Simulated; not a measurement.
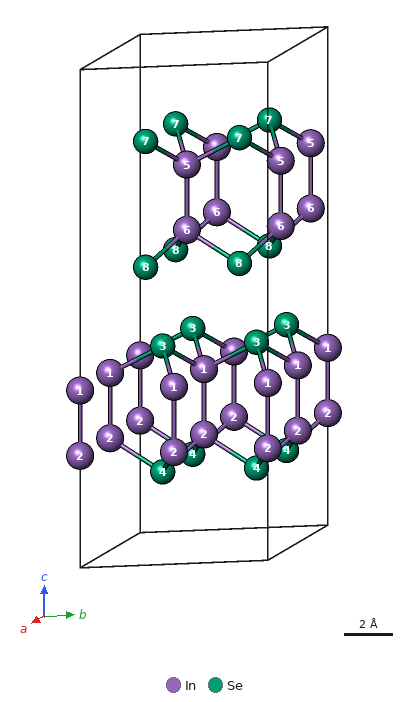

**Figure 1.** The structure as given in the input (ball-and-stick view of the 2 × 2 repeat of the cell, with the vacuum cut short, seen slightly off an axis; atoms are numbered from 1 in the order of the input). An atom can appear more than once, as a periodic image. Near neighbours in the periodic cell (some may lie outside the picture): In has 1 In at 2.80 Å and 3 Se at 2.66 Å; Se has 3 In at 2.66 Å.

Single-point calculation of InSe

InSe (slab, 8 atoms in the cell), set up with DFT, PBE, dispersion d3bj, plane waves, PAW, PAW set soft_1.

## Input
```yaml
crystal:
  lattice:
    - [4.0270577508, 0.0, 0.0]
    - [-2.0135288754, 3.4875343147, 0.0]
    - [0.0, 0.0, 28.2720995818]
  atoms:
    - { symbol: In, position: [0.0, 0.0, 0.3038549455], spin: -1.0 }
    - { symbol: In, position: [0.0, 0.0, 0.2049876945], spin: -1.0 }
    - { symbol: Se, position: [0.3333333333, 0.6666666667, 0.3496751192], spin: 4.0 }
    - { symbol: Se, position: [0.3333333333, 0.6666666667, 0.1591675209], spin: -4.0 }
    - { symbol: In, position: [0.2222222222, 0.8888888889, 0.6202817381], spin: -0.5 }
    - { symbol: In, position: [0.2222222222, 0.8888888889, 0.5214144871], spin: -4.0 }
    - { symbol: Se, position: [0.5555555556, 1.5555555556, 0.6661019118], spin: 1.0 }
    - { symbol: Se, position: [0.5555555556, 1.5555555556, 0.4755943135], spin: -2.0 }
basis:
  precision: f64
kpoints:
  mp_grid: { grid: [9, 9, 1] }
hamiltonian:
  xc: pbe
  pseudopotentials: { kind: paw, paw: { folder: soft_1 } }
  dispersion: d3bj
scf:
  occupations: { method: gaussian, width: 0.05 }
  n_extra_bands: 1
  eigensolver: { kind: davidson }
output:
  forces: true
  eigenvalues: true
efield:
  axis: 3
  dipole_correction: true
  ramp_width: 0.04
magnetization:
  spin_polarized: true
```

Launch command:
```bash
dft run input.yaml --threads 1 --pin off --max-ram 3072MiB --backend cpu --events-out ev --progress --plain --runs-dir out
```

## Log
```
Error: inconsistent input (scf.n_extra_bands): n_bands = 59 cannot host the net starting moment |Σ_I m_I| = 7.5000 μB: with N_el = 116 the majority spin channel must hold (N_el + |M|)/2 = 61.7500 electrons at no more than one per band — at least 62 bands (59 bands cap the reachable moment at 2·n_bands − N_el = 2.0000 μB); raise scf.n_extra_bands until at least 62 bands are solved (omitted, it auto-derives to 81) or lower the seeds (crystal.atoms[].spin / magnetization.per_species / magnetization.initial_magnetization)
```

## What the run reported

- outcome: refused by the program
- hardware: 1 thread of AMD EPYC (Zen 5), 32 GiB of memory available, shared host

## What went wrong

Settings chosen away from the usual ones: magnetization set to {"spin_polarized": true}; scf.n_extra_bands set to 1; scf.eigensolver.kind set to davidson; basis.precision set to f64; basis.ecutwfc removed. The program refused the input: “inconsistent input (scf.n_extra_bands): n_bands = 59 cannot host the net starting moment |Σ_I m_I| = 7.5000 μB: with N_el = 116 the majority spin channel must hold (N_el + |M|)/2 = 61.7500 electrons at no more than one per band — at least 62 bands (59 bands cap the reachable moment at 2·n_bands − N_el = 2.0000 μB) …”

Cost: the run behind this (8 atoms in its input) lasted 0.05 s of wall time on one thread of AMD EPYC 9R45 (Zen 5). The machine was shared, so the time is rough. The program was a development build.
